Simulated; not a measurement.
# H5NSi2 (SMILES [SiH2]=N[SiH3]): what the fields show

Input

```
crystal:
  periodic: [false, false, false]
  atoms:
    - {symbol: "N", position_ang: [1.166233, -1.229239, 0.524959]}
    - {symbol: Si, position_ang: [2.335668, -0.177676, 0.755599]}
    - {symbol: Si, position_ang: [-0.001821, -1.989869, -0.472772]}
    - {symbol: H, position_ang: [2.905400, 0.761020, -0.259228]}
    - {symbol: H, position_ang: [2.997372, -0.033467, 2.079150]}
    - {symbol: H, position_ang: [0.260395, -3.461962, -0.522133]}
    - {symbol: H, position_ang: [-0.031621, -1.491744, -1.889133]}
    - {symbol: H, position_ang: [-1.367032, -1.782799, 0.103096]}
basis:
  gaussian: {orbitals: def2-TZVPD}
hamiltonian: {xc: {name: PBE0}}
output: {forces: true, orbitals: {seedname: orbitals}}
```

Launched as:

```sh
dft run input.yaml --threads 1 --pin off --max-ram 2610MiB --events-out events.jsonl --progress --plain --runs-dir runs
```

Geometry: r2SCAN-D4/def2-SVP.

Computed with isolated molecule in a Gaussian basis; Kohn-Sham density functional theory, functional PBE0.

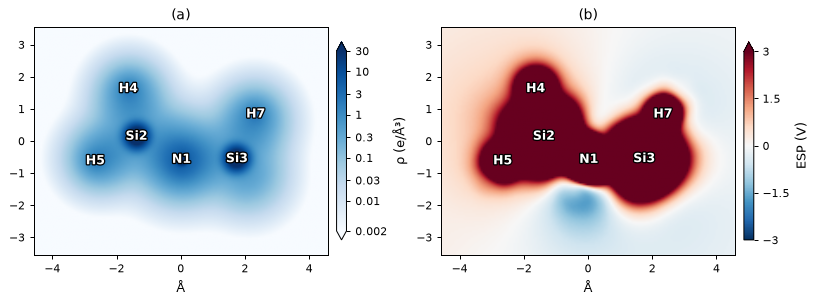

Figure 1. (a) total electron density; (b) molecular electrostatic potential on the plane of atoms N1, Si2 and H4.

Q: What do the fields say about this system?

A: Atoms in the plane: N, Si and H.
Si–N (1.59 Å): ρ is about 1.4 e/Å³ halfway.
Si–H (1.49 Å): ρ at the midpoint is about 0.82 e/Å³.
Si–N (1.71 Å): ρ is about 1.1 e/Å³ halfway.
In this plane, outside the dense part of the molecule, the potential is most negative (−1.7 V) near N1.

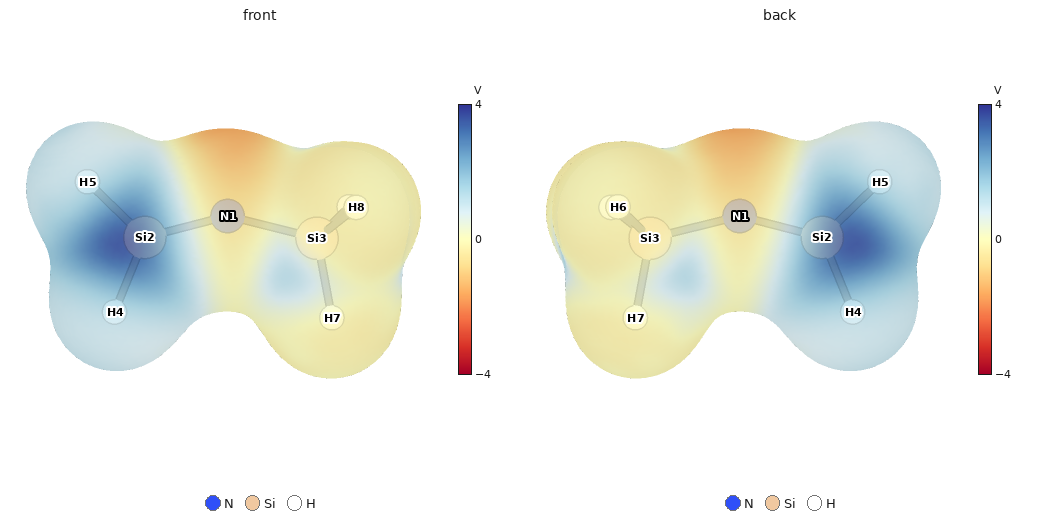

Figure 2. The molecular electrostatic potential painted on the density surface at 0.004 e/bohr³, seen from the front and from behind; the colour scale runs from red (negative) to blue (positive).

Q: Where is the surface potential most negative and most positive?

A: The most negative region (about −1.5 V) lies over N1, the most positive (about +3.5 V) over Si2. N1 is a likely acceptor of a hydrogen bond.

Q: How polar is the molecule by this calculation?

A: Its dipole moment is 3.02 D.

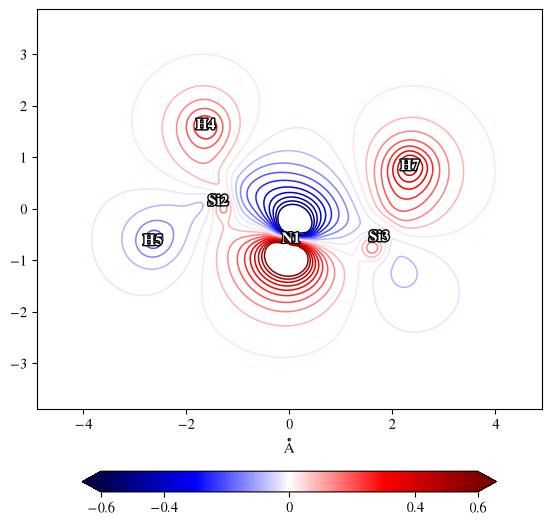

Figure 3. The HOMO on the plane of atoms N1, Si2 and H4 (values in Å⁻³ᐟ²; the overall sign is arbitrary).

Q: Where does this orbital lie, and at what energy?

A: Its weight (Hirshfeld) is mainly on N1 (about 55 %), Si3 (about 15 %), Si2 (about 15 %) and H7 (about 10 %). Its energy is −7.29 eV.

Run time: the run behind this (8 atoms in its input) needed 5.7 s of wall time on one thread of Arm Neoverse V2. The host was shared, so the time is rough. The program was a development build.
